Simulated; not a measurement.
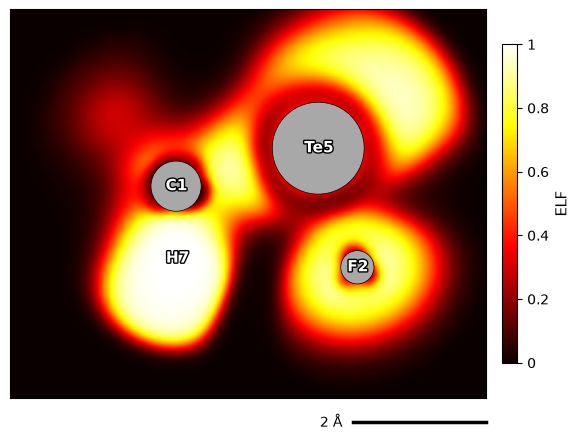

The picture shows: CH₂F₃Te (SMILES FC[Te+](F)F) (charge +1). ELF on the plane of atoms C1, Te5 and F2. Grey discs cover the atomic cores.

Geometry: PBE0-D3(BJ)/def2-SVP; core potentials replace the inner electrons of Te.

Computed with an electronic-structure code, isolated molecule in a Gaussian basis; Kohn-Sham density functional theory, functional PBE0.

```xyz
7

C     0.2447   -0.4099   -0.7414
F    -0.9619    0.4365    1.8514
F    -0.9325    2.2839   -0.2399
F     1.4876   -0.7691   -1.0259
Te    0.3083    1.2450    0.7217
H    -0.2960    0.0222   -1.6024
H    -0.3321   -1.1960   -0.2220
```

### Describe what can be read from this map.

The section cuts through C, F, Te and H sites. Te–F (1.88 Å): the ELF peaks at about 0.80 in the valence shell of F, 0.5 Å from its nucleus, and drops to about 0.15 between the two atoms. C–Te (2.21 Å): the ELF peaks at about 0.90 between the atoms: a shared electron pair. C–H (1.10 Å): the ELF climbs to about 1 towards the hydrogen, as it does in any bond to H; an ordinary covalent bond to hydrogen. The ELF also peaks beside F2 and Te5, away from the bonds: lone-pair regions.

Timing: the run behind this (7 atoms in its input) needed 17 s of wall time on one thread of Intel Xeon Platinum 8259CL (Skylake/Cascade Lake). The command was `dft run input.yaml --threads 1 --pin off --max-ram 2610MiB --events-out events.jsonl --progress --plain --runs-dir runs`. The host was shared with other jobs. The program was a development build.
